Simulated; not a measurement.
**Simulated STM of Ta(110)-(2x2)-Te, hollow site**

Wanted: filled- and empty-state images of Ta(110)-(2x2)-Te, hollow site.

Main program and level: unnamed code; plane-wave DFT, LDA, built-in PAW, in the first sound run; inputs show where later runs differ.

### Step 1. The starting structure

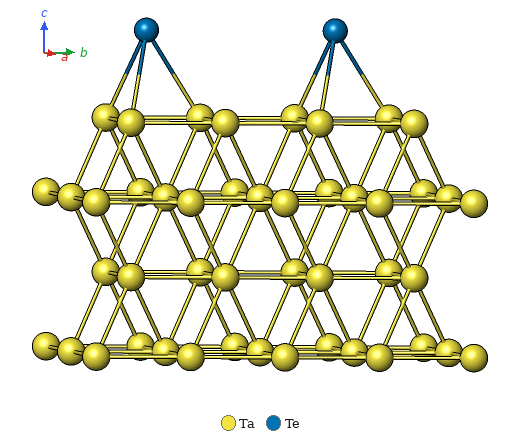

The cell as given, from the side, with the c axis up (tantalum yellow, tellurium blue). 1×2×1 cells are drawn. Some periodic images of atoms are drawn too.

The cell holds 17 atoms: 16 Ta and 1 Te. Its edges and angles: a = 5.733 Å, b = 5.733 Å, c = 26.729 Å, α = 90.0°, β = 90.0°, γ = 70.5°. Vacuum lies along c.

### Step 2. Relaxing the slab

The structure is relaxed first, because levels and dipoles at a surface follow the positions of the outer atoms.

The input, input.yaml:

```yaml
crystal:
  lattice:
    - [5.7330881731, 0.0, 0.0]
    - [1.911029391, 5.4052073657, 0.0]
    - [0.0, 0.0, 26.7294857125]
  atoms:
    - { symbol: Ta, position: [0.0, 0.0, 0.3180008808] }
    - { symbol: Ta, position: [0.0, 0.5, 0.3180008808] }
    - { symbol: Ta, position: [0.5, 0.0, 0.3180008808] }
    - { symbol: Ta, position: [0.5, 0.5, 0.3180008808] }
    - { symbol: Ta, position: [0.25, 0.25, 0.4055642358] }
    - { symbol: Ta, position: [0.25, 0.75, 0.4055642358] }
    - { symbol: Ta, position: [0.75, 0.25, 0.4055642358] }
    - { symbol: Ta, position: [0.75, 0.75, 0.4055642358] }
    - { symbol: Ta, position: [0.0, 0.0, 0.4931275908] }
    - { symbol: Ta, position: [0.0, 0.5, 0.4931275908] }
    - { symbol: Ta, position: [0.5, 0.0, 0.4931275908] }
    - { symbol: Ta, position: [0.5, 0.5, 0.4931275908] }
    - { symbol: Ta, position: [0.25, 0.25, 0.5806909457] }
    - { symbol: Ta, position: [0.25, 0.75, 0.5806909457] }
    - { symbol: Ta, position: [0.75, 0.25, 0.5806909457] }
    - { symbol: Ta, position: [0.75, 0.75, 0.5806909457] }
    - { symbol: Te, position: [0.42, 0.42, 0.6819991192] }
kpoints:
  mp_grid: { grid: [5, 5, 1] }
hamiltonian:
  xc: lda
scf:
  occupations: { method: fermi_dirac, width: 0.1 }
  convergence: { dr2_threshold: 1.0e-08 }
efield:
  axis: 3
  dipole_correction: true
  ramp_position: 0.97
  ramp_width: 0.06
relax:
  f_tol: 0.015
  max_steps: 90
  constraints: [{ sites: [0, 1, 2, 3, 4, 5, 6, 7] }]
output:
  write_potential: true
  write_density: true
  volumetric_format: npy
```

Launch:

```sh
dft run input.yaml --threads 4 --pin off --max-ram 12288MiB --backend cpu --events-out ev --progress --plain --runs-dir out
```

Numbers of over 12 decimals in the logs are rounded to 6 here.

Output:

```text
Engine: dft, aarch64-unknown-linux-gnu
Pseudopotentials: kind: paw
Pseudopotential: Ta, paw, valence charge 13, recommended cutoff 420 eV (normal), Ta.paw
Pseudopotential: Te, paw, valence charge 16, recommended cutoff 420 eV (normal), Te.paw
Functional definition: SPW92
  exchange = slater_x
  correlation = pw_c
Crystal: 17 atoms, lattice volume = 828.307 Å³
Basis set: ecut = 420 eV, 16233 PW (Γ)
Bands: 135, of which v1, the nominal top of the filled ones, is band 112 counted from 1 (111 counted from 0)
Symmetry: 2 space group operations
Space group: Cm (ITA 8), of the structure as read, at distance tolerance 9.4e-5 Å
k-points: 9 of 25 (time reversal used)
Non-local potential: Ta, projectors of the file, l = 0: 3, l = 1: 2, l = 2: 2, l = 3: 1
Non-local potential: Te, projectors of the file, l = 0: 2, l = 1: 2, l = 2: 2, l = 3: 2
PAW form: soft (Blöchl's): semilocal exchange-correlation on the pseudo side does not see the compensation charge
PAW frozen core: Ta, regenerated for the run's functional, and the local potential with it (the file was generated under x = pbe(κ = 0.804, μ = 0.219515), c = pbe(β = 0.066725))
PAW frozen core: Te, regenerated for the run's functional, and the local potential with it (the file was generated under x = pbe(κ = 0.804, μ = 0.219515), c = pbe(β = 0.066725))
PAW one-centre angular grid: Ta, 590 points (default); XC on 64 Gauss nodes
PAW one-centre angular grid: Te, 590 points (default); XC on 64 Gauss nodes
Initial density: superposition of atomic densities (neutral atoms: chi_scale 0, normalization atom), corrected by the library's trained network
Initial wavefunctions: pseudopotential atomic-orbital guess
Functional: x = slater, c = lda
SCF iter   1: F=—  HF=-161739.618772 eV  |F-HF|=—  |Δ(HF+E_count)|=         —  Δρ=7.25e-3  dr2=1.04e1  ethr=1.77e-3  p=-0.001 e·Å  D=-2.07e-4 V/Å  ΔV_dip=0.01 eV  dr2_dipole=1.73e0  V_vac-E_F(+/−)=5.33/5.32 eV  ⟨swp⟩=10.0  Hψ=6080  notcnv=0
efield: sawtooth ramp at fractional position 0.9700 (set: `efield.ramp_position`, or a place that a band, a saddle search or an elastic batch's reference lends), width 0.0600; the density the first Hamiltonian is built on has a dipole p = -0.001 e·Å; the dipole correction subtracts the counter field D = -2.07e-4 V/Å, which shifts the + side's vacuum level by +0.01 eV against the − side's; the planar-averaged density in the ramp window peaks in size at 2.8e-5 e/Å³
preconditioner: auto → LDOS  [metal: Δε(μ)=0.011 eV  Ē_g=3.869 eV  σ=0.100 eV  W_gap=0.03  n_scr=126 (ndim 8)  ℏωp=12.0 eV  f_vac=0.534  D(μ)=22.45/eV (n_scr^D=134)  β→1.0]
SCF iter   2: F=—  HF=-161739.320793 eV  |F-HF|=—  |Δ(HF+E_count)|=   2.98e-1  Δρ=2.20e-3  dr2=6.65e-2  ethr=1.77e-3  p=-0.021 e·Å  D=-4.51e-3 V/Å  ΔV_dip=0.12 eV  dr2_dipole=2.73e-5  V_vac-E_F(+/−)=5.15/5.03 eV  ⟨swp⟩=3.1  Hψ=1586  notcnv=0  defer=5
SCF iter   3: F=—  HF=-161739.322224 eV  |F-HF|=—  |Δ(HF+E_count)|=   1.43e-3  Δρ=6.65e-4  dr2=1.67e-2  ethr=2.97e-5  p=-0.018 e·Å  D=-3.87e-3 V/Å  ΔV_dip=0.10 eV  dr2_dipole=4.67e-8  V_vac-E_F(+/−)=5.15/5.05 eV  ⟨swp⟩=3.0  Hψ=2629  notcnv=0  defer=7
SCF iter   4: F=—  HF=-161739.321327 eV  |F-HF|=—  |Δ(HF+E_count)|=   8.97e-4  Δρ=1.84e-4  dr2=4.70e-4  ethr=7.47e-6  p=-0.020 e·Å  D=-4.27e-3 V/Å  ΔV_dip=0.11 eV  dr2_dipole=2.09e-5  V_vac-E_F(+/−)=5.14/5.03 eV  ⟨swp⟩=2.2  Hψ=1701  notcnv=0  defer=7
SCF iter   5: F=—  HF=-161739.321312 eV  |F-HF|=—  |Δ(HF+E_count)|=   1.52e-5  Δρ=6.36e-5  dr2=5.58e-5  ethr=2.10e-7  p=-0.020 e·Å  D=-4.32e-3 V/Å  ΔV_dip=0.12 eV  dr2_dipole=4.13e-6  V_vac-E_F(+/−)=5.14/5.02 eV  ⟨swp⟩=3.1  Hψ=2491  notcnv=0  defer=7
SCF iter   6: F=—  HF=-161739.321321 eV  |F-HF|=—  |Δ(HF+E_count)|=   9.57e-6  Δρ=2.34e-5  dr2=8.54e-6  ethr=2.49e-8  p=-0.020 e·Å  D=-4.33e-3 V/Å  ΔV_dip=0.12 eV  dr2_dipole=7.19e-7  V_vac-E_F(+/−)=5.14/5.02 eV  ⟨swp⟩=2.4  Hψ=2282  notcnv=0  defer=7
SCF iter   7: F=—  HF=-161739.320878 eV  |F-HF|=—  |Δ(HF+E_count)|=   4.43e-4  Δρ=5.74e-6  dr2=3.37e-7  ethr=3.81e-9  p=-0.020 e·Å  D=-4.34e-3 V/Å  ΔV_dip=0.12 eV  dr2_dipole=3.02e-9  V_vac-E_F(+/−)=5.14/5.02 eV  ⟨swp⟩=2.1  Hψ=1779  notcnv=0  defer=6
SCF iter   8: F=—  HF=-161739.320879 eV  |F-HF|=—  |Δ(HF+E_count)|=   1.81e-7  Δρ=1.72e-6  dr2=3.03e-8  ethr=1.50e-10  p=-0.020 e·Å  D=-4.34e-3 V/Å  ΔV_dip=0.12 eV  dr2_dipole=1.80e-11  V_vac-E_F(+/−)=5.14/5.02 eV  ⟨swp⟩=2.7  Hψ=2195  notcnv=0  defer=6
SCF iter   9: F=-161739.320879 eV  HF=-161739.320879 eV  |F-HF|=8.73e-11  |Δ(HF+E_count)|=   5.04e-8  Δρ=5.64e-7  dr2=3.85e-9  ethr=4.46e-12  p=-0.020 e·Å  D=-4.34e-3 V/Å  ΔV_dip=0.12 eV  dr2_dipole=5.51e-10  V_vac-E_F(+/−)=5.14/5.02 eV  ⟨swp⟩=11.0  Hψ=8700  notcnv=0
SCF 1 converged in 9 iterations: F = -161739.320879 eV  dr2 = 3.85e-9
  greatest PAW one-centre occupation: 1.000 electrons in one spin orbital (limit 2), on the Ta atom at site 7 (counted from 0), in its partial waves of l = 0
relax step   1: F+E_penalty+E_count = -161739.32087864 eV  Δ(F+E_penalty+E_count) = +0.000e0 eV  max|allowed force component| = 3.211e0 eV/Å  Δτ_max = 0.0000 Å  (9 SCF iters, accepted)
Initial density: handed on by an earlier stage of this run
Initial wavefunctions: those handed on with the density
iter 1 solved again at ethr=1.92e-4 eV; its pass at ethr=3.10e-3 eV (dr2=4.29e-1 eV) is discarded
SCF iter   1: F=—  HF=-161740.014225 eV  |F-HF|=—  |Δ(HF+E_count)|=         —  Δρ=3.03e-3  dr2=5.43e-1  ethr=1.92e-4  p=-0.020 e·Å  D=-4.34e-3 V/Å  ΔV_dip=0.12 eV  dr2_dipole=6.48e-2  V_vac-E_F(+/−)=5.15/5.04 eV  ⟨swp⟩=2.0  Hψ=3923  notcnv=0  defer=7
efield: sawtooth ramp at fractional position 0.9700 (set: `efield.ramp_position`, or a place that a band, a saddle search or an elastic batch's reference lends), width 0.0600; the density the first Hamiltonian is built on has a dipole p = -0.020 e·Å; the dipole correction subtracts the counter field D = -4.34e-3 V/Å, which shifts the + side's vacuum level by +0.12 eV against the − side's; the planar-averaged density in the ramp window peaks in size at 4.9e-6 e/Å³
eigensolver tolerance schedule calibrated: the retry pair's looser diagonalisation under-reported the residual by θ = 0.21 (0.17/decade); ethr = c·dr2/N_el runs at the constant in force after the calibration composes with the one it found (an armed cap, an earlier calibration), c = 3.3e-2
preconditioner: auto → LDOS  [metal: Δε(μ)=0.018 eV  Ē_g=3.904 eV  σ=0.100 eV  W_gap=0.04  n_scr=126 (ndim 8)  ℏωp=12.0 eV  f_vac=0.537  D(μ)=22.99/eV (n_scr^D=150)  β→1.0]
[...]
relax step   9: F+E_penalty+E_count = -161741.21190663 eV  Δ(F+E_penalty+E_count) = +5.063e-4 eV  max|allowed force component| = 4.913e-2 eV/Å  Δτ_max = 0.0352 Å  (8 SCF iters, rejected (line search))
SCF iter   1: F=—  HF=-161741.213582 eV  |F-HF|=—  |Δ(HF+E_count)|=         —  Δρ=5.52e-4  dr2=2.09e-3  ethr=1.04e-5  p=0.030 e·Å  D=6.57e-3 V/Å  ΔV_dip=-0.18 eV  dr2_dipole=3.31e-5  V_vac-E_F(+/−)=4.88/5.06 eV  ⟨swp⟩=3.1  Hψ=2591  notcnv=0  defer=12
efield: sawtooth ramp at fractional position 0.9700 (set: `efield.ramp_position`, or a place that a band, a saddle search or an elastic batch's reference lends), width 0.0600; the density the first Hamiltonian is built on has a dipole p = 0.030 e·Å; the dipole correction subtracts the counter field D = 6.57e-3 V/Å, which shifts the + side's vacuum level by -0.18 eV against the − side's; the planar-averaged density in the ramp window peaks in size at 4.3e-6 e/Å³
preconditioner: auto → LDOS  [metal: Δε(μ)=0.016 eV  Ē_g=4.082 eV  σ=0.100 eV  W_gap=0.04  n_scr=126 (ndim 8)  ℏωp=12.0 eV  f_vac=0.555  D(μ)=21.66/eV (n_scr^D=126)  β→1.0]
SCF iter   2: F=—  HF=-161741.213160 eV  |F-HF|=—  |Δ(HF+E_count)|=   4.22e-4  Δρ=1.68e-4  dr2=4.85e-4  ethr=9.33e-7  p=0.030 e·Å  D=6.65e-3 V/Å  ΔV_dip=-0.18 eV  dr2_dipole=5.61e-5  V_vac-E_F(+/−)=4.88/5.06 eV  ⟨swp⟩=3.0  Hψ=2367  notcnv=0  defer=12
SCF iter   3: F=—  HF=-161741.213117 eV  |F-HF|=—  |Δ(HF+E_count)|=   4.38e-5  Δρ=6.97e-5  dr2=1.13e-4  ethr=2.17e-7  p=0.030 e·Å  D=6.58e-3 V/Å  ΔV_dip=-0.18 eV  dr2_dipole=4.50e-6  V_vac-E_F(+/−)=4.88/5.06 eV  ⟨swp⟩=2.4  Hψ=2154  notcnv=0  defer=12
SCF iter   4: F=—  HF=-161741.213086 eV  |F-HF|=—  |Δ(HF+E_count)|=   3.05e-5  Δρ=1.80e-5  dr2=5.30e-6  ethr=5.04e-8  p=0.030 e·Å  D=6.60e-3 V/Å  ΔV_dip=-0.18 eV  dr2_dipole=5.91e-7  V_vac-E_F(+/−)=4.88/5.06 eV  ⟨swp⟩=2.9  Hψ=2155  notcnv=0  defer=12
SCF iter   5: F=—  HF=-161741.212662 eV  |F-HF|=—  |Δ(HF+E_count)|=   4.24e-4  Δρ=6.12e-6  dr2=5.22e-7  ethr=2.37e-9  p=0.030 e·Å  D=6.59e-3 V/Å  ΔV_dip=-0.18 eV  dr2_dipole=5.73e-9  V_vac-E_F(+/−)=4.88/5.06 eV  ⟨swp⟩=3.0  Hψ=2334  notcnv=0  defer=12
SCF iter   6: F=—  HF=-161741.212662 eV  |F-HF|=—  |Δ(HF+E_count)|=   1.49e-7  Δρ=1.61e-6  dr2=3.81e-8  ethr=2.33e-10  p=0.030 e·Å  D=6.59e-3 V/Å  ΔV_dip=-0.18 eV  dr2_dipole=1.30e-9  V_vac-E_F(+/−)=4.88/5.06 eV  ⟨swp⟩=2.1  Hψ=2116  notcnv=0  defer=12
SCF iter   7: F=-161741.212662 eV  HF=-161741.212662 eV  |F-HF|=2.33e-9  |Δ(HF+E_count)|=   2.86e-8  Δρ=6.63e-7  dr2=7.52e-9  ethr=4.46e-12  p=0.030 e·Å  D=6.59e-3 V/Å  ΔV_dip=-0.18 eV  dr2_dipole=2.78e-10  V_vac-E_F(+/−)=4.88/5.06 eV  ⟨swp⟩=10.9  Hψ=9220  notcnv=0
SCF 10 converged in 7 iterations: F = -161741.212662 eV  dr2 = 7.52e-9
relax step  10: F+E_penalty+E_count = -161741.21266230 eV  Δ(F+E_penalty+E_count) = -2.493e-4 eV  max|allowed force component| = 2.809e-3 eV/Å  Δτ_max = 0.0176 Å  (7 SCF iters, accepted)
NSCF: frozen V_eff on 9 k-points
the band table was solved once a step of the walk had ended and its energy, with any forces and stress, was formed, with the checks that follow a solve (5955 applications of the Hamiltonian). They found nothing against the state; the energy, forces and stress were not computed again (output.eigenvalues in the input reference)
WARN: The output density's exchange-correlation potential varies sharply where the density is thin. Do not read a vacuum level from v_tot or v_xc, or from such a field of the output density. On a cell that repeats whose density bears no net charge and no dipole along the vacuum's axis use v_es (v_loc + v_h of the components); under efield.dipole_correction with no amplitude use v_es + v_field, which holds any externa [...]
SCF converged after 7 iterations
Free energy (F): -161741.212662 eV
Harris-Foulkes:  -161741.212662 eV  (|F-HF|=2.33e-9)
Internal energy: -161740.505368 eV  (E = F + TS)
E sigma→0 (E₀):  -161740.859015 eV
Entropy (-TS):   -0.707294 eV (-41.606 meV/atom)
Fermi energy:    3.787842 eV
Dipole field:    D = 0.006599 V/Å  (p = 0.030207 e·Å, saw-weighted, corrected)
Work function:   Φ+ = 4.8830 eV   Φ− = 5.0594 eV
Levels:          The Fermi level and band energies are counted from a zero that moves with the ramp; work functions are not
--- Per-component energies (eV) ---
  E_band       = -5100.208471
  E_kinetic    = 6032.878921
  E_local      = -272269.160357  (includes V_loc(G=0)·N_el)
  E_nonlocal   = 28.577023
  E_hartree    = 133366.401320
  E_xc         = -3582.606033
  E_vxc        = -3356.424280  (∫ρ·V_xc dr)
  E_paw        = -134892.248998  (= ΣΔE_a)
  E_vpaw       = -2270.427655  (= ΣTr[D̂ρ^β])
  E_aug_tail   = 0.002051  (compensation charges beyond the density's cutoff)
  E_efield     = 0.000100  (sawtooth field / dipole correction)
  E_vefield    = 1.551652  (∫n·V_field dr)
  E_ewald      = 109570.829499
  E_core_change = 4.821106  (= ΣΔE_core)
  E_smearing   = -0.707294  (= −TS)
  E_closure    = -0.000000  (closes the sum)
  Σ components = -161741.212662   (vs F -161741.212662, Δ=0.00e0)
--- Forces (eV/Å), atoms counted from 1 ---
  atom   1  Ta     0.00049242     0.00034819     0.91755278
  atom   2  Ta     0.00035995     0.00003002     0.95711934
  atom   3  Ta     0.00014829     0.00032935     0.95711934
  atom   4  Ta     0.00003677     0.00002600     0.96674933
  atom   5  Ta     0.03541291     0.02504071    -0.90489699
  atom   6  Ta     0.04983076    -0.07398200    -0.99449720
  atom   7  Ta    -0.05314064     0.07164155    -0.99449720
  atom   8  Ta    -0.03943071    -0.02788172    -0.90476785
  atom   9  Ta    -0.00022272    -0.00015749    -0.00244367
  atom  10  Ta     0.00088326    -0.00053732     0.00060770
  atom  11  Ta    -0.00021217     0.00101185     0.00060770
  atom  12  Ta     0.00097257     0.00068771     0.00176497
  atom  13  Ta     0.00280935     0.00198651     0.00046255
  atom  14  Ta     0.00026218    -0.00045698    -0.00079245
  atom  15  Ta    -0.00034345     0.00039951    -0.00079245
  atom  16  Ta    -0.00012485    -0.00008829    -0.00029936
  atom  17  Te     0.00225662     0.00159567     0.00119776
  max |Σ_I F_I| component: 1.94e-4 eV/Å
--- Band table (eV; the first three rows and the last of 9) ---
  k-point 0: bands = [... 108 lower, 3.7981, 4.1154, 4.1535, 4.2968, 4.3668, 4.5257, 4.5623, 5.0465, ... 19 higher]
  k-point 1: bands = [... 108 lower, 3.5922, 3.7715, 3.8415, 4.0490, 4.1647, 4.4206, 4.5358, 4.5653, ... 19 higher]
  k-point 2: bands = [... 108 lower, 3.4316, 3.4887, 3.5262, 3.5608, 3.5938, 3.6308, 3.7525, 3.9267, ... 19 higher]
  k-point 8: bands = [... 108 lower, 3.4611, 3.5089, 3.5911, 3.6316, 3.7763, 3.9016, 4.1697, 4.2558, ... 19 higher]
--- Relaxed structure (10 steps of the walk, 9 accepted, 0 SCFs on fresh bases) ---
  F+E_penalty+E_count = -161741.21266230 eV   max|allowed force component| = 2.809e-3 eV/Å
  atoms:
    - { symbol: Ta, position: [0.0, 0.0, 0.318001] }
    - { symbol: Ta, position: [0.0, 0.500000, 0.318001] }
    - { symbol: Ta, position: [0.500000, 0.0, 0.318001] }
    - { symbol: Ta, position: [0.5, 0.5, 0.318001] }
    - { symbol: Ta, position: [0.25, 0.25, 0.405564] }
    - { symbol: Ta, position: [0.250000, 0.75, 0.405564] }
    - { symbol: Ta, position: [0.75, 0.25, 0.405564] }
    - { symbol: Ta, position: [0.750000, 0.750000, 0.405564] }
    - { symbol: Ta, position: [-0.000146101, -0.000146101, 0.487731] }
    - { symbol: Ta, position: [-0.000192971, 0.499865, 0.490264] }
    - { symbol: Ta, position: [0.499865, -0.000192971, 0.490264] }
    - { symbol: Ta, position: [0.499832, 0.499832, 0.491027] }
    - { symbol: Ta, position: [0.253858, 0.253858, 0.571700] }
    - { symbol: Ta, position: [0.227087, 0.772430, 0.571722] }
    - { symbol: Ta, position: [0.772430, 0.227087, 0.571722] }
    - { symbol: Ta, position: [0.745398, 0.745398, 0.571699] }
    - { symbol: Te, position: [0.499263, 0.499263, 0.648702] }
```

It took 5.5 min on 4 threads of Arm Neoverse V1, shared host; peak memory 2.4 GiB.

The steps of the relaxation:

```
step  energy less that of the first step (eV)  largest force component (eV/Å)
   1                                   0.0000                          3.2111
   2                                  -0.6608                          2.7133
   3                                  -1.1458                          1.6606
   4                                  -1.4735                          0.7150
   5                                  -1.7186                          0.4504
   6                                  -1.8322                          0.2950
   7                                  -1.8840                          0.0714
   8                                  -1.8915                          0.0183
   9                                  -1.8910                          0.0491
  10                                  -1.8918                          0.0028
```

Relaxation step 9 was tried and not accepted.

The run keeps the 2 symmetry operations that it works with, so distortions that break them were not tested.

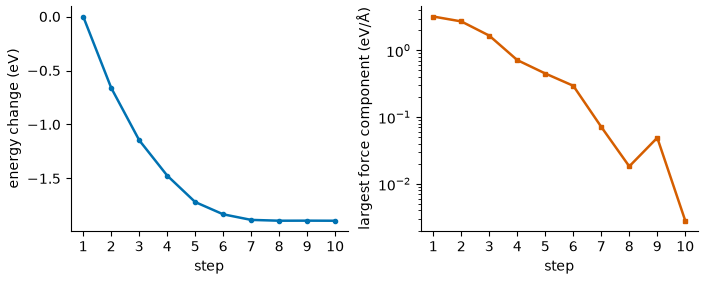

Energy and largest force along the relaxation.

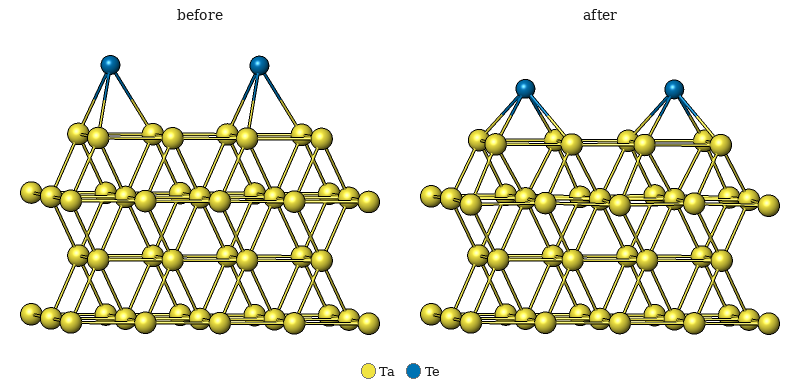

Before and after, at one scale.

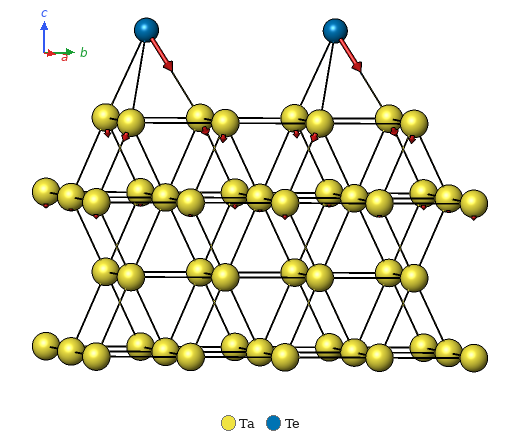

Displacements in the relaxation, exaggerated; the longest in the cell stands for 1.16 Å. 1×2×1 cells are drawn. Some periodic images of atoms are drawn too.

The atoms that moved most (Å):

```
atom      dx      dy      dz  length
Te17   0.606   0.428  -0.890   1.159
Ta15   0.085  -0.124  -0.240   0.283
Ta14  -0.088   0.121  -0.240   0.283
Ta16  -0.035  -0.025  -0.240   0.244
Ta13   0.029   0.021  -0.240   0.243
 Ta9  -0.001  -0.001  -0.144   0.144
Ta10  -0.001  -0.001  -0.077   0.077
Ta11  -0.001  -0.001  -0.077   0.077
```

The relaxed structure:

```cif
data_structure
_symmetry_space_group_name_H-M 'P 1'
_symmetry_Int_Tables_number 1
_cell_length_a 5.7331
_cell_length_b 5.7331
_cell_length_c 26.7295
_cell_angle_alpha 90.000
_cell_angle_beta 90.000
_cell_angle_gamma 70.529
_cell_volume 828.31
loop_
_atom_site_label
_atom_site_type_symbol
_atom_site_fract_x
_atom_site_fract_y
_atom_site_fract_z
_atom_site_occupancy
Ta1 Ta 0.00000 0.00000 0.31800 1
Ta2 Ta 0.00000 0.50000 0.31800 1
Ta3 Ta 0.50000 0.00000 0.31800 1
Ta4 Ta 0.50000 0.50000 0.31800 1
Ta5 Ta 0.25000 0.25000 0.40556 1
Ta6 Ta 0.25000 0.75000 0.40556 1
Ta7 Ta 0.75000 0.25000 0.40556 1
Ta8 Ta 0.75000 0.75000 0.40556 1
Ta9 Ta 0.99985 0.99985 0.48773 1
Ta10 Ta 0.99981 0.49987 0.49026 1
Ta11 Ta 0.49987 0.99981 0.49026 1
Ta12 Ta 0.49983 0.49983 0.49103 1
Ta13 Ta 0.25386 0.25386 0.57170 1
Ta14 Ta 0.22709 0.77243 0.57172 1
Ta15 Ta 0.77243 0.22709 0.57172 1
Ta16 Ta 0.74540 0.74540 0.57170 1
Te17 Te 0.49926 0.49926 0.64870 1
```

Numbers from this step:

```
energy at zero smearing        : -161740.8590 eV
work function, upper face      : 4.883 eV
work function, lower face      : 5.059 eV
dipole along the normal        : 0.03021 e·Å
step between the vacuum levels : -0.1764 eV
```

The relaxation took 10 steps and lowered the energy by 1.9 eV; the largest force on the free atoms ends at 0.0028 eV/Å.

The work function of the upper face is 4.88 eV.

(Continued in part 2 of 3.)

[Logs are printed without paths, hosts, clocks, repeated set-up lines and the standing remarks that a program may print on its own settings, such as how far it seeks lower states.]

[Hosts, paths, dates, database ids (printed as entryN), source tags and the programs' standing remarks are cut or masked in the printed files.]
